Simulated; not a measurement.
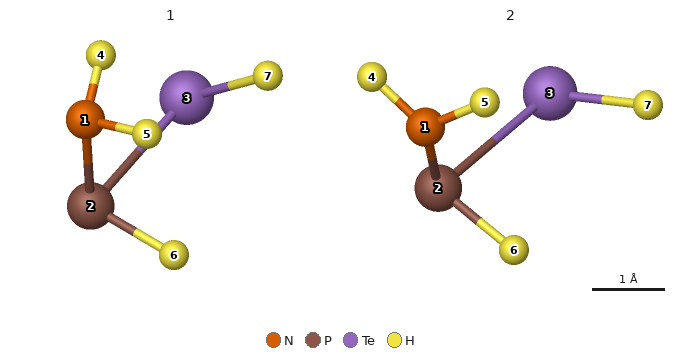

Two geometries of PNH₄Te, drawn at one scale. One is the start of a relaxation, the other its converged end. Style: ball-and-stick. Shown from a free direction.

These are results of an electronic-structure code, RKS PBE-D4/def2-SVPD, not measurements. Set-up: no spin polarisation; force threshold 0.015 eV/Å; at most 40 steps.

**Which geometry has the lower energy?**

Structure 2 is the relaxed one. The run was meant to prepare an end point of a later path (inversion) calculation, from a guessed geometry; whether the relaxed structure still is that end point isn't judged here. The atom that moves furthest after the best rigid fit is H4 (1.16 Å). By element the largest moves are H 1.16 Å, Te 0.36 Å, P 0.27 Å, N 0.21 Å. Near-neighbour distances that change, for instance: P2–Te3 2.470 → 2.567 Å, N1–H5 1.100 → 1.023 Å, Te3–H7 1.761 → 1.685 Å, N1–P2 1.770 → 1.728 Å. Bond angles that change, for instance: N1–P2–Te3 91.7° → 109.6°, P2–N1–H5 106.3° → 120.0°, H4–N1–H5 103.0° → 110.9°. Among other motions, groups turn about N1–P2 by about 55°. Over 10 accepted moves (11 points after the start) the energy falls by 0.716 eV. The largest force component goes from 3.2 to 0.0047 eV/Å. The line search rejected the trial step at point 10 of the run, counted from 0. Cost: 17 s on 2 threads of AMD EPYC 9R14 (Zen 4), with other jobs on the host, peak memory 0.16 GiB.
